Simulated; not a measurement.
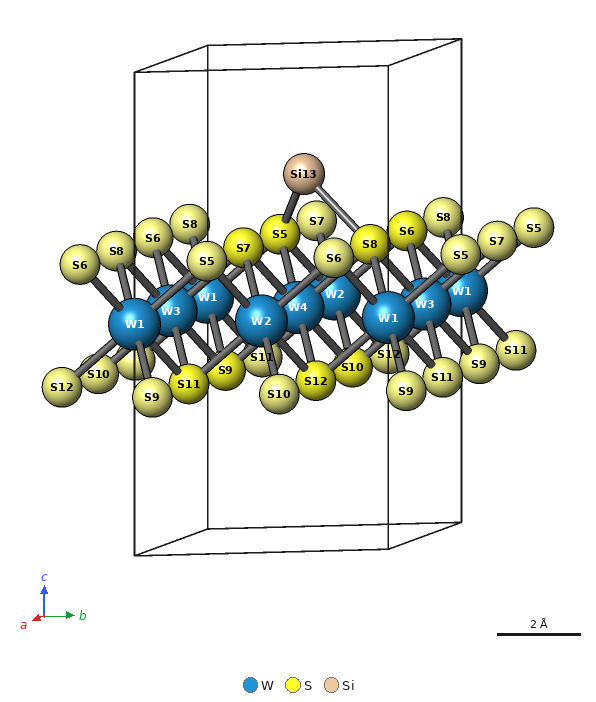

**Figure 1.** The starting structure (ball-and-stick view of the cell of the calculation, with the vacuum cut short, seen slightly off an axis; neighbours outside the cell are drawn fainter; atoms are numbered from 1 in the order of the input). An atom can appear more than once, as a periodic image. Near neighbours in the periodic cell (some may lie outside the picture): W has 6 S at 2.43 Å; S has 1 Si at 2.13 to 2.49 Å and 3 W at 2.43 Å; S has 3 W at 2.43 Å; Si has 2 S at 2.13 to 2.49 Å.

## W4SiS8: geometry relaxation (part 1 of 3)

System: W4SiS8 (slab, 13 atoms in the cell).
Method: DFT PBE+D3(BJ), scalar-relativistic, plane waves, PAW, PAW set soft_1, spin-polarised.

The input holds or restrains some coordinates. Forces given for the steps count only the free coordinates. Figures and captions count atoms from 1; the log counts them from 0 in places.

Output:
```
Engine: dft, aarch64-unknown-linux-gnu
Pseudopotentials: kind: paw
Pseudopotential: W, paw, valence charge 14, recommended cutoff 420 eV (normal), [file]
Pseudopotential: S, paw, valence charge 6, recommended cutoff 420 eV (normal), [file]
Pseudopotential: Si, paw, valence charge 4, recommended cutoff 420 eV (normal), [file]
Functional definition: PBE
  parameter kappa = 0.804
  parameter beta = 0.06672455060314922
  exchange = pbe_x(kappa = kappa, mu = beta*pi^2/3)
  correlation = pbe_c(beta = beta)
Crystal: 13 atoms, lattice volume = 649.915 Å³
Basis set: ecut = 420 eV, 12747 PW (Γ), exchange–correlation on 90×90×250 points (8 copies of the dense FFT grid, shifted against one another)
Bands: 68, of which v1, the nominal top of the filled ones, is band 54 counted from 1 (53 counted from 0)
Symmetry: 1 space group operations
k-points: 20 of 36 (time reversal used)
Non-local potential: W, projectors of the file, l = 0: 3, l = 1: 2, l = 2: 2, l = 3: 1
Non-local potential: S, projectors of the file, l = 0: 2, l = 1: 2, l = 2: 1
Non-local potential: Si, projectors of the file, l = 0: 2, l = 1: 2, l = 2: 1
PAW form: soft (Blöchl's): semilocal exchange-correlation on the pseudo side does not see the compensation charge
PAW one-centre angular grid: W, 590 points (default); XC on 64 Gauss nodes
PAW one-centre angular grid: S, 110 points (default); XC on 64 Gauss nodes
PAW one-centre angular grid: Si, 110 points (default); XC on 64 Gauss nodes
Initial density: superposition of atomic densities (neutral atoms: chi_scale 0, normalization atom)
Starting moments: Σ|m| = 2 μB on 1 of 13 sites
Initial wavefunctions: pseudopotential atomic-orbital guess
Functional: x = pbe(κ = 0.804, μ = 0.2195149727645171), c = pbe(β = 0.06672455060314922)
SCF iter   1: F=—  HF=-49405.533312 eV  |F-HF|=—  |Δ(HF+E_count)|=         —  Δρ=1.50e-2 (↑1.50e-2 ↓1.36e-2)  dr2=8.74e0  dr2_m=1.72e-1  M=0.334 μB ∫|m|=0.572 μB  β_m=0.36  ethr=3.10e-3  p=0.000 e·Å  D=6.73e-7 V/Å  ΔV_dip=-0.00 eV  dr2_dipole=1.07e0  V_vac-E_F(+/−)=5.79/5.79 eV  ⟨swp⟩=9.5  Hψ=14900  notcnv=0
Mixer restart at iter 1: flushing history
efield: sawtooth ramp at fractional position 0.8223 (placed from the atoms, in the widest stretch of the axis that holds none; the zero of the levels goes with the place), width 0.0400; the density the first Hamiltonian is built on has a dipole p = 0.000 e·Å; the dipole correction subtracts the counter field D = 6.73e-7 V/Å, which shifts the + side's vacuum level by -0.00 eV against the − side's; the planar-averaged density in the ramp window peaks in size at 4.6e-7 e/Å³
preconditioner: auto → LDOS  [metal: Δε(μ)=0.008 eV  Ē_g=8.460 eV  σ=0.100 eV  W_gap=0.04  n_scr=84 (ndim 8)  ℏωp=12.7 eV  f_vac=0.595  D(μ)=8.08/eV (n_scr^D=38)]
spin=Collinear: LDOS preconditioning applied to the charge; magnetization (m = ρ↑ − ρ↓) channel mixes plain (no charge-response kernel on spin).
SCF iter   2: F=—  HF=-49404.514898 eV  |F-HF|=—  |Δ(HF+E_count)|=    1.02e0  Δρ=1.01e-2 (↑1.01e-2 ↓9.17e-3)  dr2=3.74e0  dr2_m=8.05e-2  M=0.298 μB ∫|m|=0.494 μB  β_m=0.53  ethr=3.10e-3  p=0.048 e·Å  D=1.34e-2 V/Å  ΔV_dip=-0.25 eV  dr2_dipole=5.61e-1  V_vac-E_F(+/−)=5.16/5.41 eV  ⟨swp⟩=3.0  Hψ=4573  notcnv=0  defer=271
density mixer auto → msr1: a metal under ldos (density of states about μ 0.84 of a free-electron gas's, 84 screened modes)
SCF iter   3: F=—  HF=-49404.049997 eV  |F-HF|=—  |Δ(HF+E_count)|=   4.65e-1  Δρ=2.53e-3 (↑2.53e-3 ↓2.51e-3)  dr2=2.47e-1  dr2_m=4.32e-3  M=0.185 μB ∫|m|=0.279 μB  β_m=0.62  ethr=3.10e-3  p=0.183 e·Å  D=5.10e-2 V/Å  ΔV_dip=-0.95 eV  dr2_dipole=2.58e-2  V_vac-E_F(+/−)=4.03/4.98 eV  ⟨swp⟩=2.9  Hψ=4301  notcnv=0  defer=271
SCF iter   4: F=—  HF=-49404.063816 eV  |F-HF|=—  |Δ(HF+E_count)|=         —  Δρ=8.14e-4 (↑7.62e-4 ↓8.14e-4)  dr2=2.27e-2  dr2_m=7.61e-4  M=0.071 μB ∫|m|=0.112 μB  β_m=0.62  ethr=2.29e-4  p=0.229 e·Å  D=6.37e-2 V/Å  ΔV_dip=-1.19 eV  dr2_dipole=2.12e-5  V_vac-E_F(+/−)=3.78/4.97 eV  ⟨swp⟩=3.5  Hψ=4798  notcnv=0  defer=224
SCF iter   5: F=—  HF=-49404.064198 eV  |F-HF|=—  |Δ(HF+E_count)|=   3.82e-4  Δρ=3.86e-4 (↑3.75e-4 ↓3.86e-4)  dr2=5.48e-3  dr2_m=2.22e-4  M=0.053 μB ∫|m|=0.079 μB  β_m=0.81  ethr=2.10e-5  p=0.231 e·Å  D=6.43e-2 V/Å  ΔV_dip=-1.20 eV  dr2_dipole=2.05e-4  V_vac-E_F(+/−)=3.79/4.99 eV  ⟨swp⟩=2.3  Hψ=4286  notcnv=0  defer=225
SCF iter   6: F=—  HF=-49404.064699 eV  |F-HF|=—  |Δ(HF+E_count)|=   5.01e-4  Δρ=1.11e-4 (↑1.11e-4 ↓8.23e-5)  dr2=2.90e-4  dr2_m=2.36e-5  M=0.028 μB ∫|m|=0.039 μB  β_m=0.77  ethr=5.07e-6  p=0.228 e·Å  D=6.34e-2 V/Å  ΔV_dip=-1.18 eV  dr2_dipole=1.05e-6  V_vac-E_F(+/−)=3.82/5.00 eV  ⟨swp⟩=2.0  Hψ=3932  notcnv=0  defer=225
SCF iter   7: F=—  HF=-49404.064712 eV  |F-HF|=—  |Δ(HF+E_count)|=   1.29e-5  Δρ=5.13e-5 (↑5.13e-5 ↓4.53e-5)  dr2=6.22e-5  dr2_m=9.54e-6  M=0.020 μB ∫|m|=0.028 μB  β_m=0.73  ethr=2.69e-7  p=0.228 e·Å  D=6.34e-2 V/Å  ΔV_dip=-1.18 eV  dr2_dipole=9.03e-6  V_vac-E_F(+/−)=3.82/5.00 eV  ⟨swp⟩=3.5  Hψ=6385  notcnv=0  defer=226
SCF iter   8: F=—  HF=-49404.064735 eV  |F-HF|=—  |Δ(HF+E_count)|=   2.30e-5  Δρ=2.80e-5 (↑2.44e-5 ↓2.80e-5)  dr2=7.91e-6  dr2_m=3.42e-6  M=0.012 μB ∫|m|=0.017 μB  β_m=0.79  ethr=5.76e-8  p=0.227 e·Å  D=6.32e-2 V/Å  ΔV_dip=-1.18 eV  dr2_dipole=1.20e-6  V_vac-E_F(+/−)=3.82/5.00 eV  ⟨swp⟩=2.8  Hψ=5548  notcnv=0  defer=226
SCF iter   9: F=—  HF=-49404.064743 eV  |F-HF|=—  |Δ(HF+E_count)|=   7.71e-6  Δρ=1.65e-5 (↑1.42e-5 ↓1.65e-5)  dr2=9.91e-7  dr2_m=1.28e-6  M=0.007 μB ∫|m|=0.011 μB  β_m=0.89  ethr=7.32e-9  p=0.227 e·Å  D=6.32e-2 V/Å  ΔV_dip=-1.18 eV  dr2_dipole=3.63e-8  V_vac-E_F(+/−)=3.82/5.00 eV  ⟨swp⟩=3.2  Hψ=5373  notcnv=0  defer=225
SCF iter  10: F=—  HF=-49404.064746 eV  |F-HF|=—  |Δ(HF+E_count)|=   3.01e-6  Δρ=9.49e-6 (↑9.42e-6 ↓9.49e-6)  dr2=4.79e-7  dr2_m=4.78e-7  M=0.004 μB ∫|m|=0.006 μB  β_m=0.95  ethr=9.18e-10  p=0.227 e·Å  D=6.32e-2 V/Å  ΔV_dip=-1.18 eV  dr2_dipole=1.49e-9  V_vac-E_F(+/−)=3.82/5.00 eV  ⟨swp⟩=3.0  Hψ=6061  notcnv=0  defer=225
SCF iter  11: F=—  HF=-49404.064747 eV  |F-HF|=—  |Δ(HF+E_count)|=   1.34e-6  Δρ=4.13e-6 (↑4.13e-6 ↓4.10e-6)  dr2=2.60e-7  dr2_m=7.63e-8  M=0.001 μB ∫|m|=0.002 μB  β_m=0.92  ethr=4.43e-10  p=0.227 e·Å  D=6.32e-2 V/Å  ΔV_dip=-1.18 eV  dr2_dipole=2.22e-9  V_vac-E_F(+/−)=3.82/5.00 eV  ⟨swp⟩=3.0  Hψ=6164  notcnv=0  defer=225
SCF iter  12: F=—  HF=-49404.064747 eV  |F-HF|=—  |Δ(HF+E_count)|=   1.52e-7  Δρ=1.98e-6 (↑1.87e-6 ↓1.98e-6)  dr2=3.45e-8  dr2_m=1.90e-8  M=0.000 μB ∫|m|=0.001 μB  β_m=0.96  ethr=2.41e-10  p=0.227 e·Å  D=6.32e-2 V/Å  ΔV_dip=-1.18 eV  dr2_dipole=2.55e-9  V_vac-E_F(+/−)=3.82/5.00 eV  ⟨swp⟩=22.8  Hψ=28460  notcnv=0
SCF iter  13: F=-49404.064747 eV  HF=-49404.064747 eV  |F-HF|=7.74e-9  |Δ(HF+E_count)|=   5.91e-8  Δρ=9.68e-7 (↑9.68e-7 ↓9.33e-7)  dr2=2.57e-8  dr2_m=2.85e-9  M=-0.000 μB ∫|m|=0.000 μB  ethr=3.20e-11  p=0.227 e·Å  D=6.32e-2 V/Å  ΔV_dip=-1.18 eV  dr2_dipole=4.83e-10  V_vac-E_F(+/−)=3.82/5.00 eV  ⟨swp⟩=11.1  Hψ=19998  notcnv=0
WARN: the starting moments were not kept: the SCF closed with an absolute magnetisation of 3.8e-4 μB, where they sum to 2 μB in size (1 site). That is at most 0.1 of that sum. Measured as dr2_m measures the in/out step, that magnetisation stands 6.8e-9 eV from none, at or under the dr2_threshold of 1.6e-5 eV: it is no larger than a step whose dr2_m would equal this threshold. The system may hold no moment; this SCF shows only that its start led to no more than that. To try another start: raise the starting moments (crystal.atoms[].spin, magnetization.per_species, magnetization.initial_magnetization, or on a non-collinear deck that types none of these the spinor_matrix: blocks that start its atoms; where the total moment is fixed, keep their sum and leave initial_magnetization as it is; typed ones take the place of any that the run laid by itself, positive ones on a crystal's lanthanoids without a Hubbard term where scf.initial_density.shell_occupations: [] is typed) or, if the notice of its spin-set hold's release reads "site moments contracting" or "site moments show no strong build", lengthen the hold (scf.mixing.spin_hold: { on: { confirm: 4 } }). Each may lead to a state that holds a moment. A second SCF, from the converged charge density, with the starting moments and any scf.initial_density.shell_occupations laid on it anew, would have followed, and was not run: the deck does not ask for one (magnetization.retry_lost_moments is false, the default). To let it run, set magnetization.retry_lost_moments: true and run the deck again, where that key's refused combinations let it; where memory then withholds it, that run's warning says so.
SCF 1 converged in 13 iterations: F = -49404.064747 eV  dr2 = 2.57e-8
  greatest PAW one-centre occupation: 0.999 electrons in one spin orbital (limit 2), on the W atom at site 2 (counted from 0), in its partial waves of l = 0
relax step   1: F+E_penalty+E_count = -49404.06474715 eV  Δ(F+E_penalty+E_count) = +0.000e0 eV  max|allowed force component| = 2.503e-1 eV/Å  Δτ_max = 0.0000 Å  (13 SCF iters, dr2 threshold 1.56e-5 eV, accepted)
Initial density: handed on by an earlier stage of this run
Starting moments: Σ|m| = 2 μB on 1 of 13 sites; this step starts from the density that it was given
Initial wavefunctions: those handed on with the density
iter 1 solved again at ethr=2.58e-7 eV; its pass at ethr=3.10e-3 eV (dr2=2.79e-4 eV) is discarded
SCF iter   1: F=—  HF=-49404.067258 eV  |F-HF|=—  |Δ(HF+E_count)|=         —  Δρ=1.68e-4 (↑1.50e-4 ↓1.68e-4)  dr2=3.65e-4  dr2_m=7.21e-5  M=-0.002 μB ∫|m|=0.010 μB  β_m=0.30  ethr=2.58e-7  p=0.227 e·Å  D=6.32e-2 V/Å  ΔV_dip=-1.18 eV  dr2_dipole=3.62e-6  V_vac-E_F(+/−)=3.82/5.00 eV  ⟨swp⟩=3.0  Hψ=9673  notcnv=0  defer=103
efield: sawtooth ramp at fractional position 0.8223 (handed on by an earlier solve), width 0.0400; the density the first Hamiltonian is built on has a dipole p = 0.227 e·Å; the dipole correction subtracts the counter field D = 6.32e-2 V/Å, which shifts the + side's vacuum level by -1.18 eV against the − side's; the planar-averaged density in the ramp window peaks in size at 5.8e-7 e/Å³
preconditioner: auto → LDOS  [metal: Δε(μ)=0.010 eV  Ē_g=8.064 eV  σ=0.100 eV  W_gap=0.06  n_scr=64 (ndim 8)  ℏωp=12.7 eV  f_vac=0.606  D(μ)=9.96/eV (n_scr^D=50)]
spin=Collinear: LDOS preconditioning applied to the charge; magnetization (m = ρ↑ − ρ↓) channel mixes plain (no charge-response kernel on spin).
SCF iter   2: F=—  HF=-49404.067529 eV  |F-HF|=—  |Δ(HF+E_count)|=   2.71e-4  Δρ=1.14e-4 (↑1.06e-4 ↓1.14e-4)  dr2=1.18e-4  dr2_m=4.13e-5  M=-0.001 μB ∫|m|=0.008 μB  β_m=0.46  ethr=2.58e-7  p=0.226 e·Å  D=6.31e-2 V/Å  ΔV_dip=-1.18 eV  dr2_dipole=2.28e-7  V_vac-E_F(+/−)=3.83/5.00 eV  ⟨swp⟩=2.0  Hψ=4043  notcnv=0  defer=102
density mixer auto → msr1: a metal under ldos (density of states about μ 0.93 of a free-electron gas's, 84 screened modes)
SCF iter   3: F=—  HF=-49404.067774 eV  |F-HF|=—  |Δ(HF+E_count)|=   2.44e-4  Δρ=4.79e-5 (↑4.65e-5 ↓4.79e-5)  dr2=3.15e-5  dr2_m=8.56e-6  M=-0.001 μB ∫|m|=0.005 μB  β_m=0.69  ethr=1.09e-7  p=0.226 e·Å  D=6.28e-2 V/Å  ΔV_dip=-1.17 eV  dr2_dipole=3.39e-7  V_vac-E_F(+/−)=3.83/5.00 eV  ⟨swp⟩=2.7  Hψ=4521  notcnv=0  defer=101
SCF iter   4: F=—  HF=-49404.067812 eV  |F-HF|=—  |Δ(HF+E_count)|=   3.83e-5  Δρ=1.46e-5 (↑1.46e-5 ↓1.42e-5)  dr2=5.45e-6  dr2_m=7.13e-7  M=-0.000 μB ∫|m|=0.002 μB  β_m=0.70  ethr=2.92e-8  p=0.225 e·Å  D=6.26e-2 V/Å  ΔV_dip=-1.17 eV  dr2_dipole=5.47e-9  V_vac-E_F(+/−)=3.83/5.00 eV  ⟨swp⟩=2.8  Hψ=4660  notcnv=0  defer=101
iter 5 did not close the SCF: its close was put off for a magnetic moment that had not settled (scf_convergence_deferred on its scf_iter line)
SCF iter   5: F=-49404.067815 eV  HF=-49404.067815 eV  |F-HF|=2.04e-7  |Δ(HF+E_count)|=   3.18e-6  Δρ=4.18e-6 (↑4.18e-6 ↓4.04e-6)  dr2=2.36e-7  dr2_m=7.20e-8  M=-0.000 μB ∫|m|=0.001 μB  β_m=0.70  ethr=3.63e-9  p=0.225 e·Å  D=6.25e-2 V/Å  ΔV_dip=-1.17 eV  dr2_dipole=5.27e-9  V_vac-E_F(+/−)=3.83/5.00 eV  ⟨swp⟩=18.9  Hψ=27937  notcnv=0
iter 6 did not close the SCF: its close was put off for a magnetic moment that had not settled (scf_convergence_deferred on its scf_iter line)
SCF iter   6: F=-49404.067815 eV  HF=-49404.067815 eV  |F-HF|=1.58e-8  |Δ(HF+E_count)|=   3.37e-7  Δρ=2.21e-6 (↑1.99e-6 ↓2.21e-6)  dr2=7.87e-8  dr2_m=1.95e-8  M=-0.000 μB ∫|m|=0.000 μB  β_m=0.73  ethr=2.19e-10  p=0.225 e·Å  D=6.25e-2 V/Å  ΔV_dip=-1.17 eV  dr2_dipole=8.44e-9  V_vac-E_F(+/−)=3.83/5.00 eV  ⟨swp⟩=10.0  Hψ=22811  notcnv=0
SCF iter   7: F=-49404.067815 eV  HF=-49404.067815 eV  |F-HF|=3.55e-9  |Δ(HF+E_count)|=   9.38e-8  Δρ=7.55e-7 (↑6.51e-7 ↓7.55e-7)  dr2=7.45e-9  dr2_m=2.24e-9  M=-0.000 μB ∫|m|=0.000 μB  ethr=7.29e-11  p=0.225 e·Å  D=6.25e-2 V/Å  ΔV_dip=-1.17 eV  dr2_dipole=2.91e-10  V_vac-E_F(+/−)=3.83/5.00 eV  ⟨swp⟩=9.6  Hψ=20745  notcnv=0
the starting moments were not kept: the SCF closed with an absolute magnetisation of 2.1e-4 μB, where they sum to 2 μB in size (1 site). That is at most 0.1 of that sum. Measured as dr2_m measures the in/out step, that magnetisation stands 1.9e-9 eV from none, at or under the dr2_threshold of 3.9e-6 eV: it is no larger than a step whose dr2_m would equal this threshold.
SCF 2 converged in 7 iterations: F = -49404.067815 eV  dr2 = 7.45e-9
relax step   2: F+E_penalty+E_count = -49404.06781546 eV  Δ(F+E_penalty+E_count) = -3.068e-3 eV  max|allowed force component| = 1.235e-1 eV/Å  Δτ_max = 0.0164 Å  (7 SCF iters, dr2 threshold 3.92e-6 eV, accepted)
```

A run of the PBE+D3(BJ) relaxation behind this (13 atoms in its input) needed 3.4 min of wall time on 4 threads of Arm Neoverse V2, with a peak memory of 2.2 GiB. Command: `dft run input.yaml --threads 4 --pin off --max-ram 12288MiB --backend cpu --events-out ev --progress --plain --runs-dir out`. The host was shared, so the time is rough. The program was a development build.
